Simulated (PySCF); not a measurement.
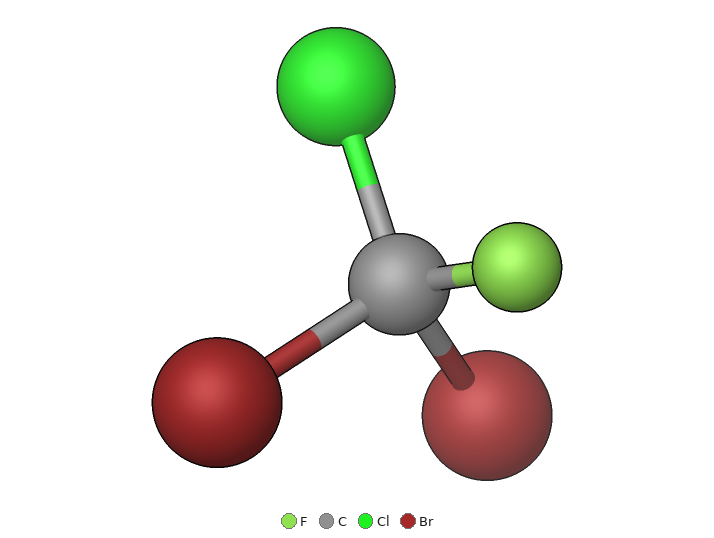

Computed geometry: GFN2-xTB optimisation. No frequency run is at hand to confirm it as a minimum. Method: CAM-B3LYP/def2-SVPD, gas phase (PySCF 2.14.0). Excitations: vertical, linear response.

What does the calculation give?

The species is CBr₂ClF (`FC(Cl)(Br)Br`).
- dipole moment: 0.49 D
- HOMO energy (Kohn–Sham orbital): −9.85 eV
- LUMO energy (Kohn–Sham orbital): −1.11 eV
- HOMO–LUMO gap: 8.74 eV
- mean static polarisability: 71.4 bohr³
- lowest vertical singlet excitation: 4.98 eV
- its oscillator strength: 0.004
- brightest of the 8 lowest singlets: 6.61 eV
- its oscillator strength: 0.05

The geometry is semi-empirical. Around Br such bond lengths and angles can be off by a tenth of an ångström or more and by several degrees, and values that hang on the shape move with them.

The TDDFT CAM-B3LYP/def2-SVPD run behind this (5 atoms in its input) took 14 s of wall time on one thread (processor not recorded).
